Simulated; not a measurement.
## Electronic structure of H$_{2}$OSi in real space

Input file:

```
crystal:
  periodic: [false, false, false]
  atoms:
    - {symbol: H, position_ang: [-1.350354, 0.129676, 0.087469]}
    - {symbol: O, position_ang: [-0.447804, -0.092944, -1.082472]}
    - {symbol: Si, position_ang: [0.148453, 0.031906, 0.369243]}
    - {symbol: H, position_ang: [1.649704, -0.068538, 0.625760]}
basis:
  gaussian: {orbitals: def2-TZVPP}
hamiltonian: {xc: pbe0, dispersion: d4}
output: {orbitals: {seedname: orbitals}}
```

Run with:

```sh
dft run in.yaml --threads 2 --pin off --events-out ev --progress --plain --max-ram 4352MiB
```

A transition-state structure; geometry: PBE0-D4/def2-TZVP.

Level of theory: RKS PBE0-D4/def2-TZVPP.

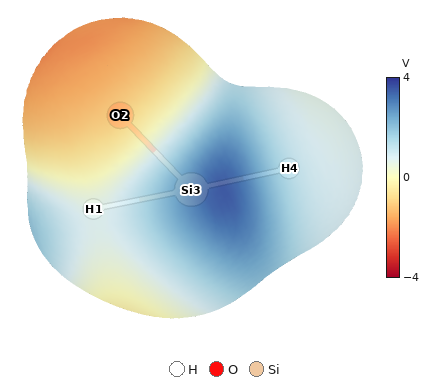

Figure 1. The electrostatic potential painted on the density surface at 0.004 e/bohr³, seen across its widest extent; the colour scale runs from red (negative) to blue (positive).

Which sites attract a positive test charge, and which a negative one?

A positive charge is drawn to the negative regions and a negative charge to the positive ones. The most negative region (about −2.0 V) lies over O2, the most positive (about +3.5 V) over Si3. O2 is a likely acceptor of a hydrogen bond.

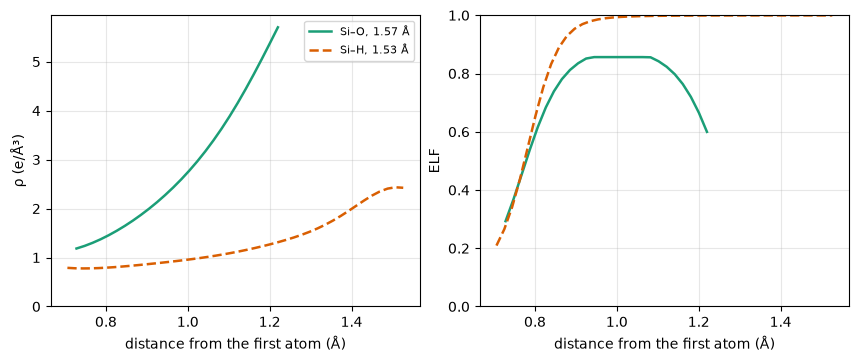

Figure 2. Electron density and ELF along straight lines between neighbouring atoms. The curves leave out the atomic cores.

Compare the contacts.

Si–O (1.57 Å): ρ at the midpoint is about 1.4 e/Å³; the ELF peaks at about 0.85 between the atoms (a short, strongly polar bond).
Si–H (1.53 Å): the density is about 0.78 e/Å³ at the midpoint; the ELF climbs to about 1 towards the hydrogen, as it does in any bond to H.

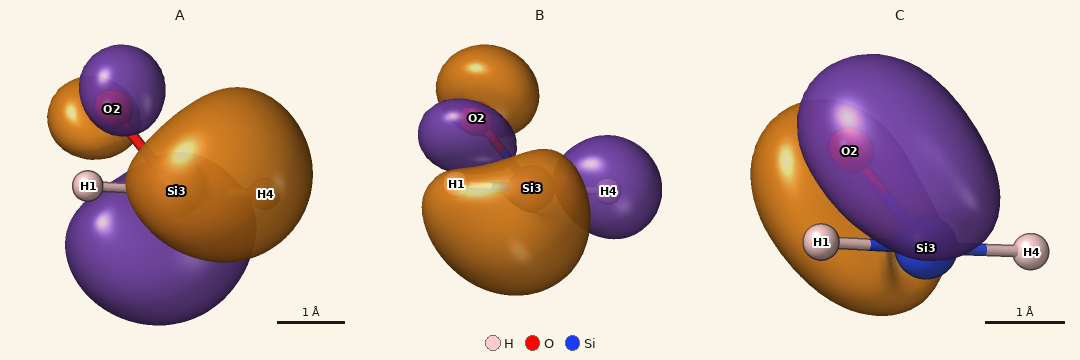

Figure 3. Three frontier orbitals at ±0.1 Å⁻³ᐟ² (orange and purple are the two phases), in no order.

Which picture is the HOMO−1, the HOMO and the LUMO?

C is the HOMO−1 (−9.58 eV). It lies mainly on O2 (about 75 %) and Si3 (about 25 %); it changes sign across the molecular plane (π type); π-bonding across O2–Si3. B is the HOMO (−6.61 eV). Its weight (Hirshfeld) is mainly on Si3 (about 45 %), O2 (about 35 %), H4 (about 10 %) and H1 (about 10 %); it is symmetric in the molecular plane (an in-plane orbital: σ, lone-pair or in-plane π type). A is the LUMO (−2.26 eV). By Hirshfeld shares it lies mainly on Si3 (about 75 %) and O2 (about 15 %); it changes sign across the molecular plane (π type).

What is the HOMO–LUMO gap?

4.35 eV between the orbital energies.

Cost: the PBE0-D4/def2-TZVPP run behind this (4 atoms in its input) took 0.85 s of wall time on 2 threads of Intel Xeon Platinum 8488C. The host was shared with other jobs. The program was a development build.
